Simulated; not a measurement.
**SiNH₆: geometry relaxation (part 1 of 2)**

The run: geometry relaxation of SiNH₆, multiplicity 2. Method and program: UKS PBE0-D4/def2-SVP.

The input holds or restrains some coordinates. It belongs to a series of runs on one base structure; here: pulled along the bonds that form and break, towards end A. Figures and captions count atoms from 1; the log counts them from 0 in places.

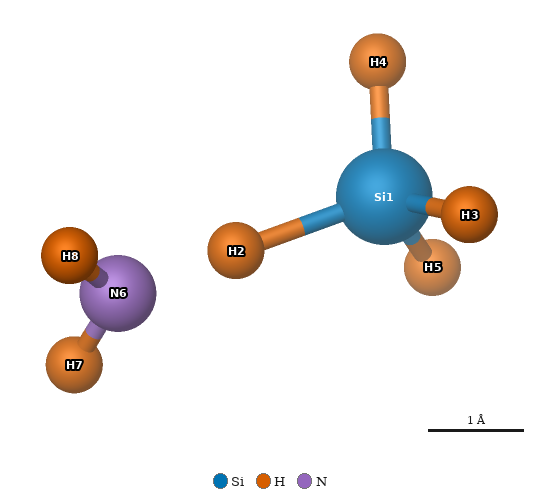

Fig. 1: The input geometry (ball-and-stick view, seen at a tilt; atoms are numbered from 1 in the order of the input). Bond lengths as drawn: H–N 1.06 Å and H–Si 1.46 to 1.71 Å.

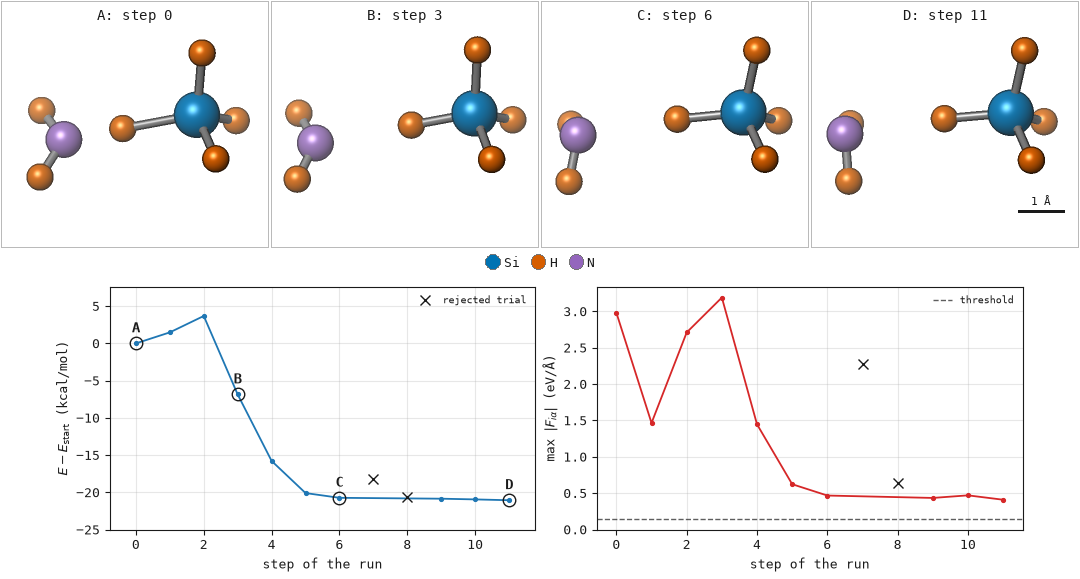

Fig. 2: Frames of the restrained relaxation (ball-and-stick view, seen at a tilt) above the curves, on which the letters mark them (the first geometry is step 0 here and step 1 in the log).

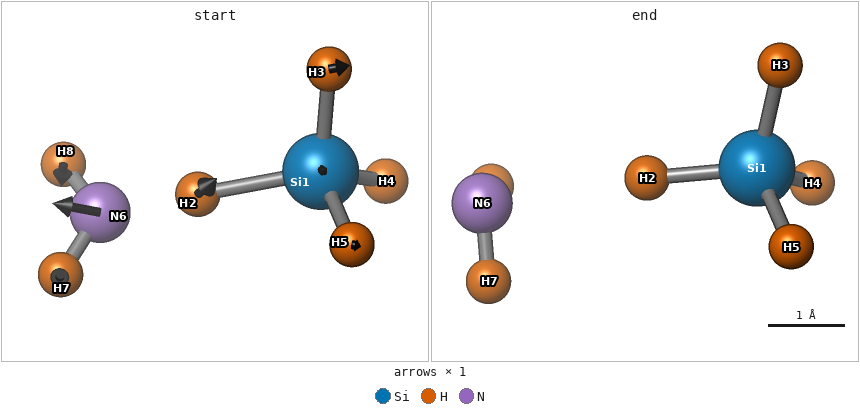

Fig. 3: Before (left) and after (right) the restrained relaxation, at one scale (ball-and-stick view, seen at a tilt). The black arrows give the displacements, at true length. N6 moves most after the best rigid fit: 0.66 Å. Largest moves by element: N 0.66 Å, H 0.44 Å, Si 0.11 Å. Among the contacts that change: Si1–H2 1.710 → 1.475 Å, Si1–H3 1.460 → 1.492 Å, N6–H7 1.060 → 1.034 Å. Among the angles that change: H7–N6–H8 120.0° → 101.5°. The energy falls by 21.0 kcal/mol in 11 geometry steps. Largest force component: 3 eV/Å at the start, 0.41 eV/Å at the end. The line search rejected the trial steps at points 7, 8 (counted from 0) and went back. (Atoms are counted from 1 in the order of the input.)

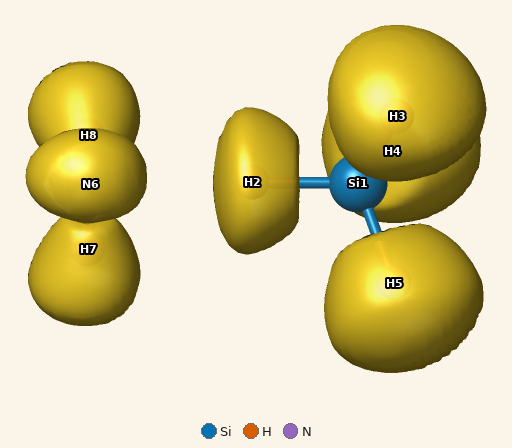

Fig. 4: Isosurface of the electron localisation function at 0.85 (yellow), seen at a tilt. Core shells and regions of very low density are left out. Values along the shortest contacts: N6···H2 (2.26 Å): the ELF is only about 0.10 between them (a non-bonded, intermolecular contact).

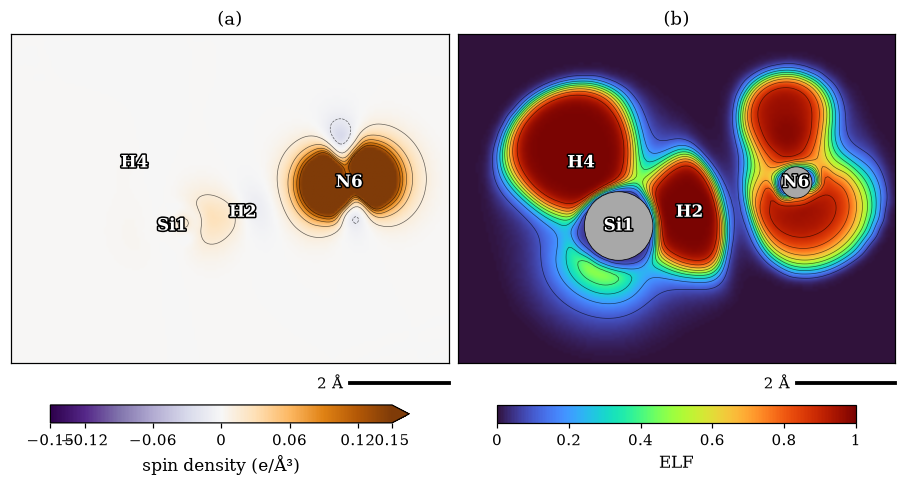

Fig. 5: (a) spin density; (b) ELF on the plane of atoms H2, Si1 and H4. Grey discs, where drawn, cover atomic cores. Atoms in the plane: Si, H and N. Si–H (1.47 Å): the ELF climbs to about 1 towards the hydrogen. The unpaired spin (1 electron) lies mostly on N6 (about 0.9), in electrons by Hirshfeld's partition.

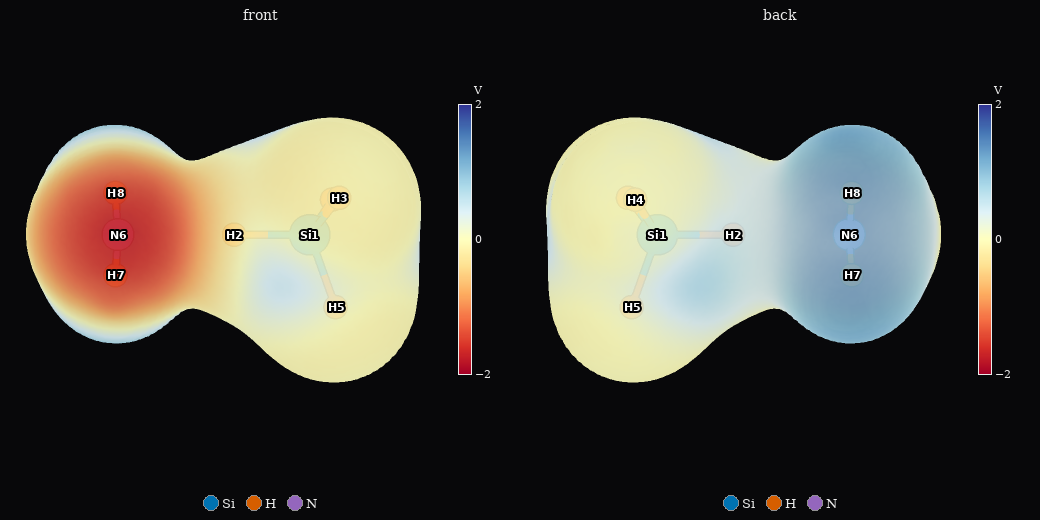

Fig. 6: The molecular electrostatic potential painted on the density surface at 0.001 e/bohr³, seen at a tilt and from behind; the colour scale runs from red (negative) to blue (positive).

The input that produced these results follows, with the program's output.

Input file:
```yaml
crystal:
  periodic: [false, false, false]
  atoms:
    - { symbol: Si, position_ang: [0.0, 0.0, 0.0] }
    - { symbol: H, position_ang: [0.0, 0.0, 1.71] }
    - { symbol: H, position_ang: [1.3768, 0.0, -0.4862] }
    - { symbol: H, position_ang: [-0.6877, 1.1914, -0.4862] }
    - { symbol: H, position_ang: [-0.6877, -1.1914, -0.4862] }
    - { symbol: "N", position_ang: [0.0, 0.0, 3.07] }
    - { symbol: H, position_ang: [-0.496, -0.7725, 3.6] }
    - { symbol: H, position_ang: [0.496, 0.7725, 3.6] }
magnetization:
  spin_polarized: true
  initial_magnetization: 1
basis:
  gaussian: { orbitals: def2-SVP }
hamiltonian:
  xc: pbe0
  dispersion: d4
relax:
  f_tol: 0.15
  max_steps: 25
  restrain:
    - { distance: [1, 5], at: 2.26, k: 30.0 }
    - { distance: [0, 1], at: 1.46, k: 30.0 }
output:
  orbitals: {}
```

Run as:
```bash
dft run input.yaml --threads 1 --pin off --max-ram 2048MiB --backend cpu --events-out ev --progress --plain --runs-dir out
```

The program's output:
```
The last accepted step is kept in [file] (removed where the run ends without a failure and the disk answers)
Engine: dft, x86_64-unknown-linux-gnu
Functional definition: PBE0
  parameter a = 0.25
  parameter kappa = 0.804
  parameter beta = 0.06672455060314922
  exchange = (1 - a)*pbe_x(kappa = kappa, mu = beta*pi^2/3) + a*exact_x
  correlation = pbe_c(beta = beta)
664 factors; integrals over basis functions are off by at most 5.8e-4 eV
mean field evaluation 1: about -9448.0477 eV, gradient 3.3e1 eV
mean field evaluation 2: about -9425.2840 eV, gradient 6.8e1 eV
mean field evaluation 4: about -9452.7499 eV, gradient 2.3e0 eV
mean field evaluation 8: about -9452.8005 eV, gradient 7.0e-2 eV
mean field evaluation 16: about -9452.8005 eV, gradient 8.3e-5 eV
mean field -9452.80053650 eV, -347.3840123779 hartree, gradient 2.6e-6 eV, S^2 0.756960; 2 other end points of the search recorded, 0 dependent functions left out
the calculation of the forces begins
reference -9452.80056204 eV, -347.3840133168 hartree; 14, 13 occupied and 48, 49 virtual orbitals, 664 factors
relax step   1: F+E_penalty+E_count = -9452.86872623 eV  Δ(F+E_penalty+E_count) = +0.000e0 eV  max|allowed force component| = 2.982e0 eV/Å  E_restraint = 13.08750000 eV  max|allowed force component, restraints' pulls added| = 3.152e1 eV/Å  Δτ_max = 0.0000 Å  (62 SCF iters, accepted)
  distance H 1 - N 5 = 1.3600 Å
  distance Si 0 - H 1 = 1.7100 Å
these checks for a lower state are left out or cut short: starts, cluster_reference, orbital_swaps, neighbouring_geometries, increment
664 factors; integrals over basis functions are off by at most 5.9e-4 eV
mean field evaluation 32: about -9452.4279 eV, gradient 4.8e-2 eV
mean field -9452.73771202 eV, -347.3817036210 hartree, gradient 5.6e-6 eV, S^2 0.753711; 0 other end points of the search recorded, 0 dependent functions left out
[... from here on the field's lines of each further geometry are left out, up to the last ...]
relax step   2: F+E_penalty+E_count = -9452.80456861 eV  Δ(F+E_penalty+E_count) = +6.416e-2 eV  max|allowed force component| = 1.466e0 eV/Å  E_restraint = 4.79459604 eV  max|allowed force component, restraints' pulls added| = 1.956e1 eV/Å  Δτ_max = 0.1951 Å  (77 SCF iters, accepted)
relax step   3: F+E_penalty+E_count = -9452.70917887 eV  Δ(F+E_penalty+E_count) = +9.539e-2 eV  max|allowed force component| = 2.711e0 eV/Å  E_restraint = 0.94941211 eV  max|allowed force component, restraints' pulls added| = 5.170e0 eV/Å  Δτ_max = 0.1946 Å  (33 SCF iters, accepted)
relax step   4: F+E_penalty+E_count = -9453.16605967 eV  Δ(F+E_penalty+E_count) = -4.569e-1 eV  max|allowed force component| = 3.190e0 eV/Å  E_restraint = 0.03347589 eV  max|allowed force component, restraints' pulls added| = 1.838e0 eV/Å  Δτ_max = 0.1949 Å  (33 SCF iters, accepted)
relax step   5: F+E_penalty+E_count = -9453.55289023 eV  Δ(F+E_penalty+E_count) = -3.868e-1 eV  max|allowed force component| = 1.447e0 eV/Å  E_restraint = 0.00319963 eV  max|allowed force component, restraints' pulls added| = 1.029e0 eV/Å  Δτ_max = 0.1682 Å  (37 SCF iters, accepted)
relax step   6: F+E_penalty+E_count = -9453.73979816 eV  Δ(F+E_penalty+E_count) = -1.869e-1 eV  max|allowed force component| = 6.239e-1 eV/Å  E_restraint = 0.00274762 eV  max|allowed force component, restraints' pulls added| = 3.618e-1 eV/Å  Δτ_max = 0.1311 Å  (36 SCF iters, accepted)
relax step   7: F+E_penalty+E_count = -9453.76740048 eV  Δ(F+E_penalty+E_count) = -2.760e-2 eV  max|allowed force component| = 4.680e-1 eV/Å  E_restraint = 0.00391147 eV  max|allowed force component, restraints' pulls added| = 6.144e-2 eV/Å  Δτ_max = 0.1030 Å  (32 SCF iters, accepted)
relax step   8: F+E_penalty+E_count = -9453.65618457 eV  Δ(F+E_penalty+E_count) = +1.112e-1 eV  max|allowed force component| = 2.274e0 eV/Å  E_restraint = 0.00177086 eV  max|allowed force component, restraints' pulls added| = 2.300e0 eV/Å  Δτ_max = 0.1966 Å  (35 SCF iters, rejected (line search))
relax step   9: F+E_penalty+E_count = -9453.76412459 eV  Δ(F+E_penalty+E_count) = +3.276e-3 eV  max|allowed force component| = 6.463e-1 eV/Å  E_restraint = 0.00190666 eV  max|allowed force component, restraints' pulls added| = 6.421e-1 eV/Å  Δτ_max = 0.0961 Å  (32 SCF iters, rejected (line search))
relax step  10: F+E_penalty+E_count = -9453.77257107 eV  Δ(F+E_penalty+E_count) = -5.171e-3 eV  max|allowed force component| = 4.351e-1 eV/Å  E_restraint = 0.00388283 eV  max|allowed force component, restraints' pulls added| = 1.423e-1 eV/Å  Δτ_max = 0.0468 Å  (32 SCF iters, accepted)
relax step  11: F+E_penalty+E_count = -9453.77668979 eV  Δ(F+E_penalty+E_count) = -4.119e-3 eV  max|allowed force component| = 4.705e-1 eV/Å  E_restraint = 0.00449911 eV  max|allowed force component, restraints' pulls added| = 4.219e-1 eV/Å  Δτ_max = 0.0975 Å  (32 SCF iters, accepted)
the calculation of the forces begins
reference -9453.72116151 eV, -347.4178447230 hartree; 14, 13 occupied and 48, 49 virtual orbitals, 664 factors
```

The PBE0-D4/def2-SVP relaxation behind this (8 atoms in its input) needed 14 s of wall time on one thread of AMD EPYC 9R45 (Zen 5), with a peak memory of 0.16 GiB. The host was shared with other jobs. The program was a development build.
